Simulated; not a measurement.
# CH₅NSi₂ (SMILES N=C=[SiH][SiH3]): what the fields show

Input

```
crystal:
  periodic: [false, false, false]
  atoms:
    - { symbol: "N", position_ang: [1.77903, 1.24618, -1.86506] }
    - { symbol: C, position_ang: [0.76553, 1.02879, -1.20738] }
    - { symbol: Si, position_ang: [0.00822, 0.81815, 0.38637] }
    - { symbol: Si, position_ang: [-0.7213, -1.21744, 1.11333] }
    - { symbol: H, position_ang: [1.74559, 1.23025, -2.88121] }
    - { symbol: H, position_ang: [-0.91494, 1.95054, 0.51624] }
    - { symbol: H, position_ang: [-1.25414, -2.08908, 0.06357] }
    - { symbol: H, position_ang: [0.37833, -1.93359, 1.76851] }
    - { symbol: H, position_ang: [-1.78632, -1.03381, 2.10563] }
basis:
  gaussian: { orbitals: def2-SVP }
hamiltonian:
  xc: pbe
  dispersion: d4
relax:
  f_tol: 0.015
  max_steps: 40
output:
  orbitals: {}
```

Launched as:

```sh
dft run input.yaml --threads 1 --pin off --max-ram 2048MiB --backend cpu --events-out ev --progress --plain --runs-dir out
```

The fields are those of the relaxed geometry.

Theory: RKS PBE-D4/def2-SVP.

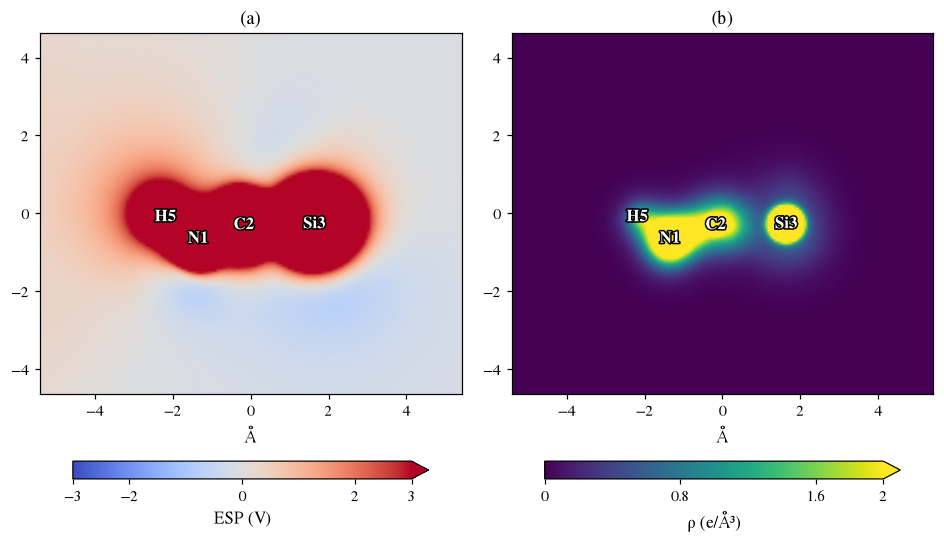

Figure 1. (a) molecular electrostatic potential; (b) total electron density on the plane of atoms N1, C2 and Si3.

**Describe what can be read from this map.**

The plane passes through N, C, Si and H nuclei. C–N (1.21 Å): ρ is about 3.1 e/Å³ halfway. C–Si (1.82 Å): ρ is about 0.88 e/Å³ halfway. N–H (1.03 Å): ρ at the midpoint is about 2.7 e/Å³. In this plane, outside the dense part of the molecule, the potential is most negative (−0.7 V) near C2.

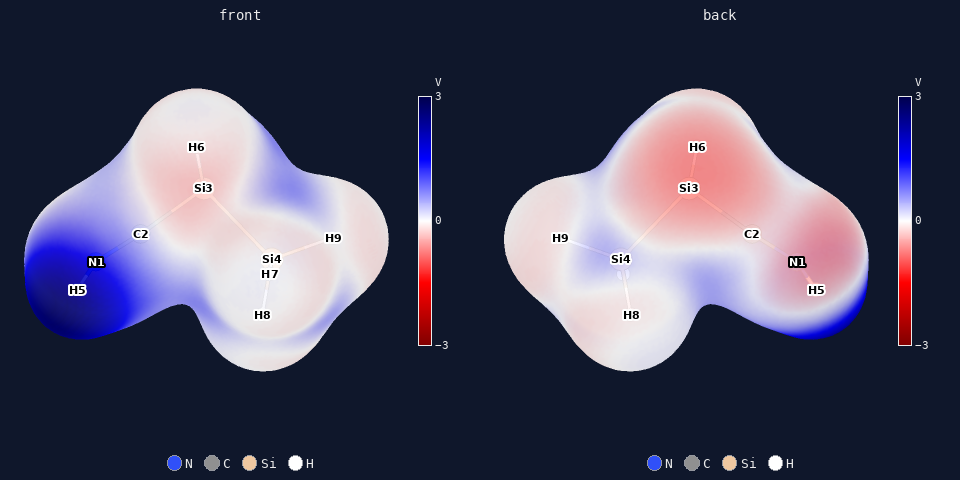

Figure 2. The molecular electrostatic potential painted on the density surface at 0.002 e/bohr³, seen from the front and from behind; red is negative and blue positive.

**Which sites attract a positive test charge, and which a negative one?**

A positive charge is drawn to the negative regions and a negative charge to the positive ones. The most negative region (about −0.7 V, or −16 kcal/mol for a unit charge) lies over C2, the most positive (about +2.8 V, or +65 kcal/mol for a unit charge) over H5.

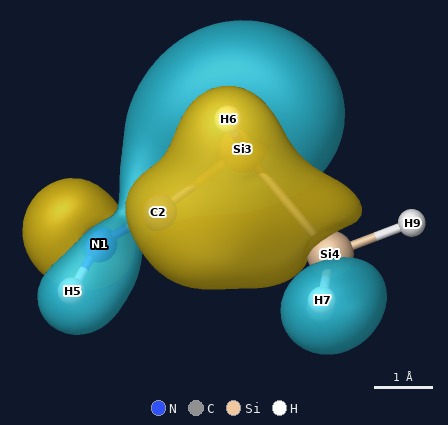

Figure 3. The HOMO at ±0.06 Å⁻³ᐟ² (yellow and cyan are the two phases), seen at a tilt.

**What is the character of this orbital?**

Its weight (Hirshfeld) is mainly on Si3 (about 55 %), C2 (about 15 %), N1 (about 15 %) and Si4 (about 10 %). Its energy is −5.29 eV.

The PBE-D4/def2-SVP relaxation behind this (9 atoms in its input) took 49 s (wall time) on one thread (processor not recorded). The program was a development build.
